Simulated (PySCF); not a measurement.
Frequency calculation of BH₂F

System: BH₂F.
Method: RKS PBE0-D4/def2-TZVP, density fitting (PySCF 2.14.0).

The geometry comes from this level: PBE0-D4/def2-TZVP.

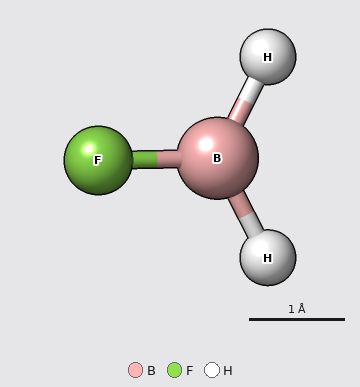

Fig. 1: The structure (ball-and-stick view, seen at a tilt). Bond lengths as drawn: B–F 1.32 Å and B–H 1.20 Å.

Summary

- outcome: converged
- total energy: −3424.3156 eV
- hardware: 4 threads of Arm Neoverse V1, 23 GiB of memory available, shared host
- wall time: 13 s (CPU time 44 s)
- peak memory: 1 GiB

Input
```python
import json, numpy as np
from pyscf import gto, scf, dft, mp, cc
EV, BOHR = 27.211386245988, 0.529177210903
mol = gto.M(atom="""
B -0.455884 -0.594092 -1.738892
F -1.498952 -1.397239 -1.726130
H 0.630973 -1.088323 -1.648107
H -0.657418 0.581840 -1.840504
""", basis="def2-tzvp", charge=0, spin=0, max_memory=7225, verbose=0)
def mean_field(mol, dm=None):
    mf = dft.RKS(mol, xc="pbe0").density_fit()
    mf.conv_tol = 1e-9; mf.grids.level = 4
    mf.kernel(dm0=dm)
    if not mf.converged: mf = mf.newton().run(mf.mo_coeff, mf.mo_occ)
    assert mf.converged
    return mf
def d4(mol):
    from pyscf.dispersion.dftd4 import DFTD4Dispersion
    real = gto.M(atom=[(mol.atom_pure_symbol(i), mol.atom_coord(i)) for i in range(4)], unit='B', charge=mol.charge, spin=None, basis='def2-svp', verbose=0)
    r = DFTD4Dispersion(real, xc="pbe0", atm=True).get_dispersion(grad=True); return r["energy"], r["gradient"]
def energy_and_gradient(mol, dm=None):
    mf = mean_field(mol, dm); e, g = d4(mol)
    return mf, (mf.e_tot + e) * EV, (mf.nuc_grad_method().kernel()[:4] + g) * EV / BOHR
out = {}
from pyscf.hessian import thermo
mf = mean_field(mol); n = mol.natm; h = mf.Hessian().kernel(); x0 = mol.atom_coords()
for i in range(n):
    for a in range(3):
        g = []
        for s in (1, -1):
            x = x0.copy(); x[i, a] += s * 0.005; g.append(d4(mol.set_geom_(x, unit='B', inplace=False))[1])
        h[i, :, a, :] += (g[0] - g[1]) / 0.01
for i in range(n): h[i, i] -= h[i].sum(0)  # translational sum rule: the analytic Hessian lacks the grid's response
w = thermo.harmonic_analysis(mol, h, imaginary_freq=False)['freq_wavenumber']; r = w[w > 0] * 1.239842e-4; T = [298.15, 498.15, 698.15, 898.15]
print("Vibrations: " + " ".join(f"{a:.2f}" for a in w) + f" cm⁻¹, zero-point energy {r.sum() / 2:.6f} eV")
A = [r.sum() / 2 + 8.617333e-5 * t * np.log(1 - np.exp(-r / 8.617333e-5 / t)).sum() for t in T]
out.update(energy=(mf.e_tot + d4(mol)[0]) * EV, converged=True, hessian=(h.transpose(0, 2, 1, 3).reshape(3 * n, -1) * EV / BOHR**2).round(5).tolist(), temperatures=T, free_energy=A)
out['s2'] = mf.spin_square()[0]; out['nelec'] = mol.nelec
print(f"Total energy {out['energy']:.6f} eV, <S^2> {out['s2']:.4f}")
json.dump(out, open("out.json", "w"), default=float)
```

Run as:
```bash
OMP_NUM_THREADS=4 python run.py
```

What the program printed
```
Vibrations: 1017.18 1078.59 1180.57 1362.85 2572.68 2677.31 cm⁻¹, zero-point energy 0.613050 eV
Total energy -3424.315590 eV, <S^2> 0.0000
```

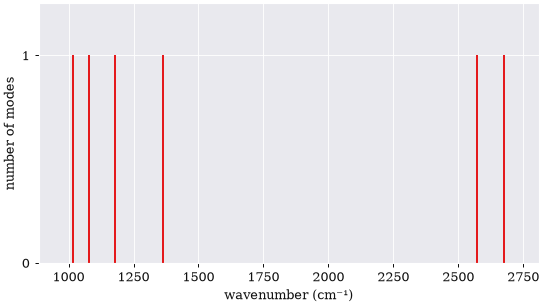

Fig. 2: Harmonic vibrational wavenumbers from the force constants; neighbouring modes closer than 8 cm⁻¹ are counted in one stick. 6 modes from 1017 to 2677 cm⁻¹, none imaginary.
